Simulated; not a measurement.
CBrCuO (Cu(CO)Br)

```xyz
4

Cu   -0.0113    0.0096   -0.6391
C     0.0004    0.0010    1.1805
O     0.0196   -0.0172    2.3095
Br   -0.0087    0.0067   -2.8509
```

Geometry: PBE0-D4/def2-SVP.

Method: RKS PBE0-D4/def2-TZVP.

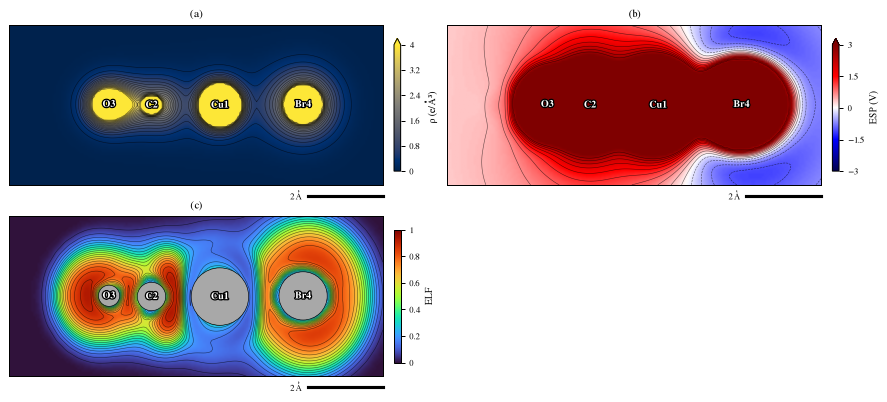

Figure 1. (a) electron density; (b) electrostatic potential; (c) ELF on a plane that holds the molecular axis. Grey discs cover the atomic cores in the ELF map.

Question: Interpret the plot.

Answer: The section cuts through Cu, C, O and Br sites. C–O (1.13 Å): ρ at the midpoint is about 4.2 e/Å³; the ELF peaks at about 0.85 between the atoms: a multiple bond. C–Cu (1.82 Å): ρ at the midpoint is about 0.92 e/Å³; the ELF peaks at about 0.90 in the valence shell of C, 0.6 Å from its nucleus, and is about 0.25 at the midpoint. Cu–Br (2.21 Å): the density is about 0.69 e/Å³ at the midpoint; the ELF peaks at about 0.75 in the valence shell of Br, 0.9 Å from its nucleus, and is about 0.50 at the midpoint. The ELF also peaks beside O3, away from the bonds: lone-pair regions. In this plane, outside the dense part of the molecule, the potential is most negative (−1.1 V) near Br4.

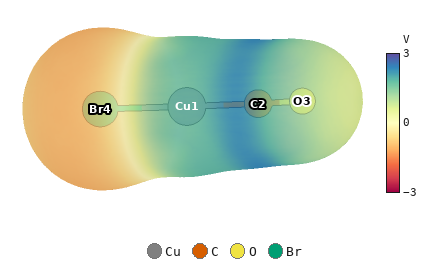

Figure 2. The electrostatic potential painted on the density surface at 0.004 e/bohr³, seen at a tilt; the colour scale runs from red (negative) to blue (positive).

Question: Describe the electrostatic potential map.

Answer: The most negative region (about −1.1 V, or −25 kcal/mol for a unit charge) lies over Br4, the most positive (about +2.4 V, or +55 kcal/mol for a unit charge) over C2.

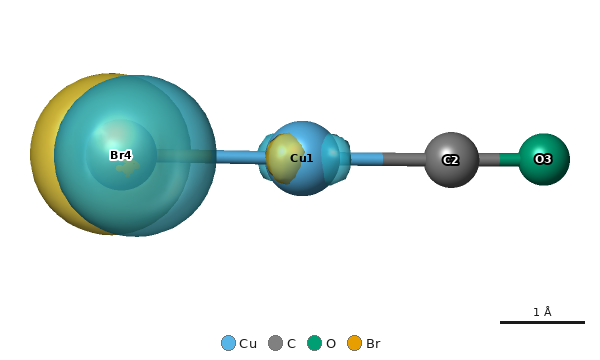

Figure 3. The HOMO at ±0.2 Å⁻³ᐟ² (yellow and cyan are the two phases), seen from one side.

Question: Describe this orbital and give its energy.

Answer: It lies mainly on Br4 (about 85 %) and Cu1 (about 10 %); largely a lone pair of Br4. It is one of a degenerate set, so its orientation is arbitrary. Its energy is −7.43 eV.

Cost: the PBE0-D4/def2-TZVP single point behind this (4 atoms in its input) took 1.9 s of wall time on 4 threads of Arm Neoverse V2. The command was `dft run in.yaml --threads 4 --pin off --events-out ev --progress --plain --max-ram 3916MiB`. The host was shared with other jobs. The program was a development build.
